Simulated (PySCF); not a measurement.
**C3H7S3Si: EPR calculation**

- system: C3H7S3Si, multiplicity 2
- method: UKS B3LYP, pcH-1 on C H S Si, non-relativistic, mean-field spin-orbit, GIAO (PySCF 2.14.0)

It belongs to a series of runs on one base structure; here: H removed from sp3 C.

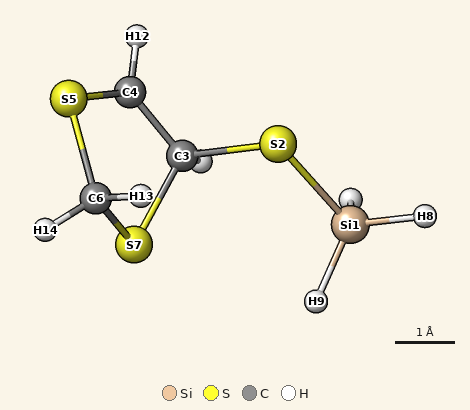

**Figure 1.** The input geometry (ball-and-stick view, seen at a tilt; atoms are numbered from 1 in the order of the input).

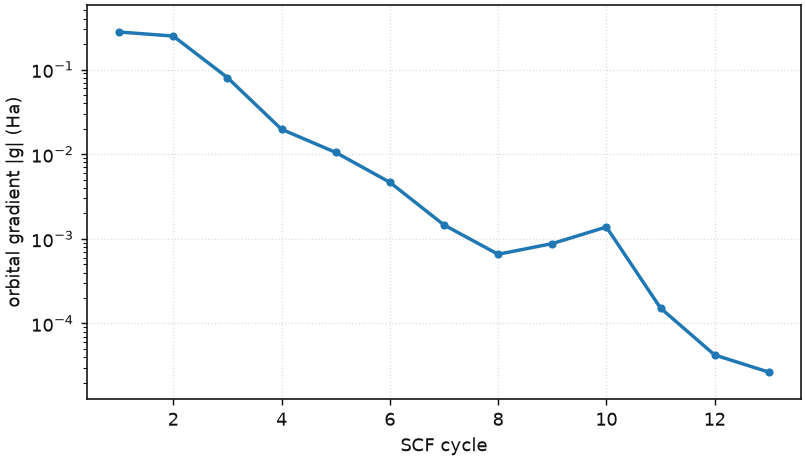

**Figure 2.** Convergence of the self-consistent field: orbital gradient |g| against the SCF cycle. All cycles printed in the log are drawn one after another.

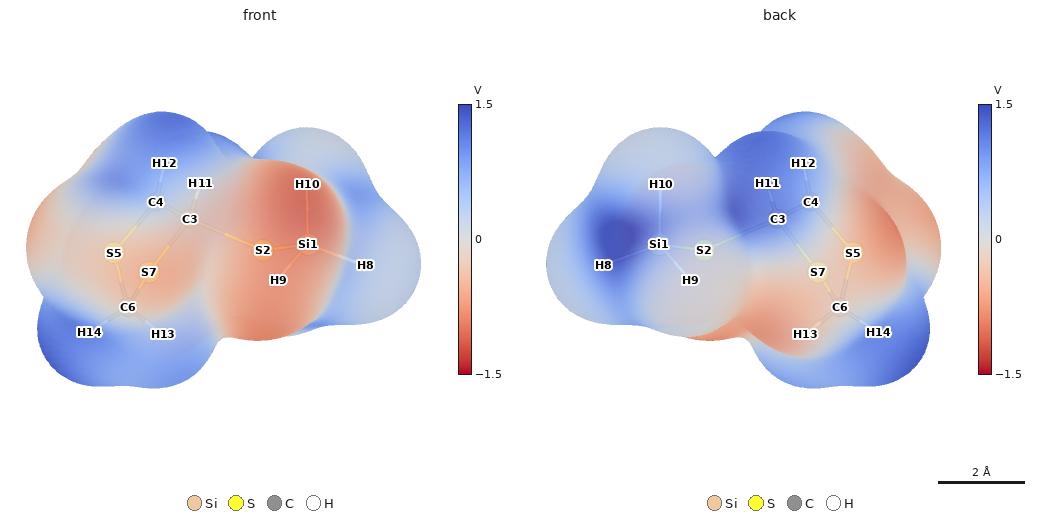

**Figure 3.** The electrostatic potential painted on the density surface at 0.002 e/bohr³, seen at a tilt and from behind; red is negative and blue positive.

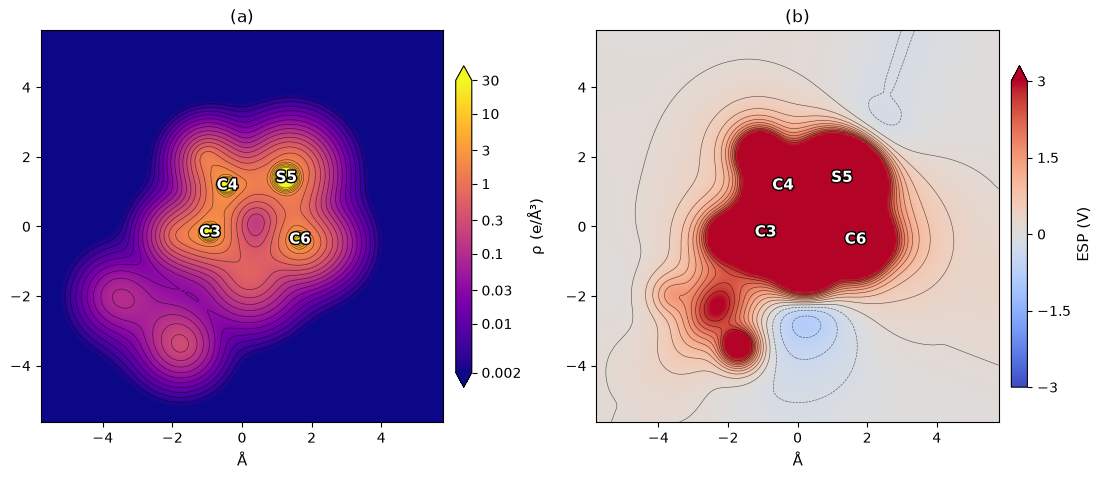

**Figure 4.** (a) total electron density; (b) molecular electrostatic potential on the plane of atoms C3, C4 and S5. C–C (1.44 Å): ρ at the midpoint is about 1.9 e/Å³. C–S (1.71 Å): ρ at the midpoint is about 1.5 e/Å³.

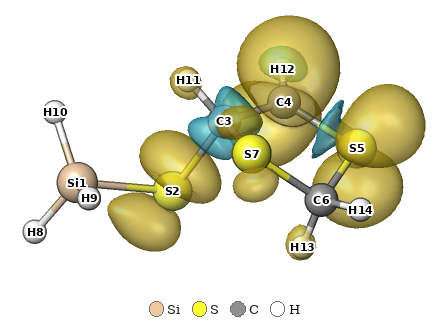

**Figure 5.** Isosurfaces of the spin density (α minus β) at +0.01 (yellow) and −0.01 e/Å³ (cyan), seen at an oblique angle. The unpaired spin (1 electron) lies mostly on C4 (about 0.5), S5 (about 0.3) and S2 (about 0.1), in electrons by Hirshfeld's partition.

These pictures come from the run below.

### The input
```
{"job": {"kind": "epr", "basis": "pcH-1"}, "charge": 0, "multiplicity": 2}
Si     2.225290     0.921972     1.263568
S      0.222533     0.194935     1.429922
C     -0.429239     0.574781    -0.350005
C     -1.865994     0.547515    -0.406206
S     -2.623136    -0.956372    -0.697105
C     -1.064021    -1.861093    -0.993514
S      0.198646    -0.674803    -1.504485
H      2.761314     0.718644     2.595258
H      2.898314     0.147127     0.230096
H      2.124987     2.326984     0.880848
H      0.004921     1.540397    -0.593868
H     -2.478610     1.350457    -0.047559
H     -0.764946    -2.328361    -0.055405
H     -1.210737    -2.602219    -1.773712
```

The first line tells a small driver script what to run in PySCF; the rest is the geometry in Å.

Launched with:
```bash
OMP_NUM_THREADS=1 python <driver script> task.json out
```

### Log
```
UKS, coarse grid
  cycle   1  E = -1602.55681850  |g| = 2.78e-01
  cycle   2  E = -1602.55441000  |g| = 2.49e-01
  cycle   3  E = -1602.58447344  |g| = 8.05e-02
  cycle   4  E = -1602.58749994  |g| = 1.97e-02
  cycle   5  E = -1602.58766225  |g| = 1.05e-02
  cycle   6  E = -1602.58772232  |g| = 4.66e-03
  cycle   7  E = -1602.58773655  |g| = 1.46e-03
  cycle   8  E = -1602.58773849  |g| = 6.57e-04
UKS, final grid
  cycle   1  E = -1602.58771668  |g| = 8.78e-04
  cycle   2  E = -1602.58771612  |g| = 1.38e-03
  cycle   3  E = -1602.58771709  |g| = 1.52e-04
  cycle   4  E = -1602.58771711  |g| = 4.24e-05
  cycle   5  E = -1602.58771711  |g| = 2.66e-05
E = -1602.58771711 Eh   <S^2> = 0.7549 (exact 0.7500)
g shifts (ppm)      1          2          3
  rmc          -192       -192       -192
  gc             -1         35          5
  oz_so       -1712       4368       7818
  total       -1904       4213       7631
hyperfine (MHz)  atom isotope    a_iso     a_fc   dipolar eigenvalues
    0  29Si      -2.11      -2.13     -2.81      1.32      1.48
    1   33S      40.12      40.07    -11.07    -10.64     21.71
    2   13C     -21.16     -21.17     -4.29      0.14      4.15
    3   13C      92.25      91.95    -65.11    -63.88    128.99
    4   33S       6.91       7.38    -26.65    -22.22     48.87
    5   13C      -0.92      -0.94     -1.12      0.24      0.88
    6   33S       0.46       0.50     -4.45     -2.89      7.34
    7    1H       8.64       8.64     -0.98     -0.27      1.24
    8    1H      -0.84      -0.85     -0.92     -0.43      1.35
    9    1H       0.23       0.23     -1.01     -0.50      1.51
   10    1H      24.33      24.34     -5.01     -2.74      7.76
   11    1H     -47.11     -47.21    -29.85     -1.54     31.39
   12    1H      21.47      21.47     -2.44     -1.49      3.94
   13    1H       1.65       1.64     -1.87     -1.54      3.41
```

### Results in brief

| quantity | value |
| --- | --- |
| outcome | converged |
| total energy | −1602.587717 hartree |
| ⟨S²⟩ | 0.755 |
| isotropic g | 2.0056 |
| hardware | 1 CPU thread, shared host |
| wall time | 1.9 min |
| peak memory | 1.1 GiB |

Hardware: one thread of Arm Neoverse V1. The machine was shared with other jobs.
